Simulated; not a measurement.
# A vibronic line shape, S = 26.9

A model of a colour centre with displaced harmonic modes; the modes are chosen for illustration and stand for no material. The left panel shows three vibrations and how strongly an electronic transition excites each, the right one the spectrum that follows at 300 K. The transition without any vibration lies at 4.459 eV (dashed).

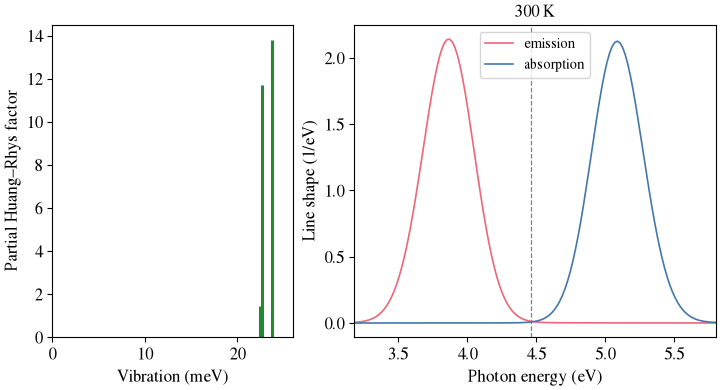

The Huang–Rhys factors add up to 26.95, the mean number of quanta that the transition leaves behind at low temperature. The mode at 23.7 meV carries the largest part of the relaxation energy, which is 0.63 eV in all. At absolute zero the zero-phonon line has a share exp(−26.95) = 2.0 × 10⁻¹² of the line shape, before the factor of the photon energy that emission and absorption add, so the spectrum is all sideband. Emission peaks at 3.872 eV and absorption at 5.088 eV, on either side of the zero-phonon line.

Unless a measurement is named, the values are calculated.

Measured cost: 0.6 s on 1 thread of Arm Neoverse N1, shared host (sum-sidebands (post-processing)).
